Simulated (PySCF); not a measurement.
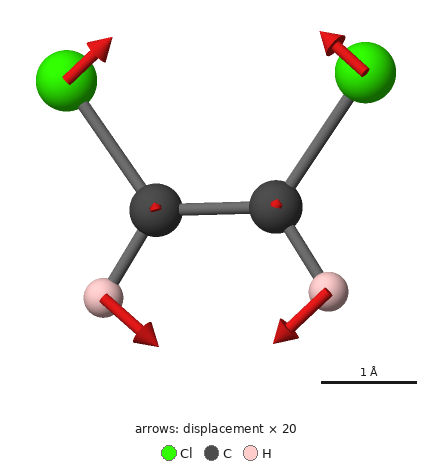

A relaxation of C$_{2}$H$_{2}$Cl$_{2}$. The starting structure is drawn; red arrows show the displacements, magnified 20 times. The two geometries are superimposed by the best rigid fit.

The picture is a ball-and-stick view, seen at a tilt.

The start comes from MMFF94s.

These are results of PBE0-D3(BJ)/def2-SVP geometry optimisation, gas phase in PySCF 2.14.0, density-fitted response routines, not measurements. 

Describe the change and its energy.

The largest moves after the best rigid fit, 0.041 Å, are those of H atoms. By element the largest moves are H 0.041 Å, Cl 0.034 Å, C 0.004 Å. Among the contacts that change: C–H 1.082 → 1.092 Å. Among the angles between lasting bonds that change: Cl–C–H 111.7° → 115.0°, C–C–H 122.8° → 120.5°. Over 4 geometry steps the energy falls by 2.33 kJ/mol.

Timing: the PBE0-D3(BJ)/def2-SVP geometry optimisation behind this (6 atoms in its input) needed 10 s of wall time on one thread of Intel Xeon 6975P-C, with a peak memory of 0.32 GiB. The host was shared with other jobs, which can slow a run.
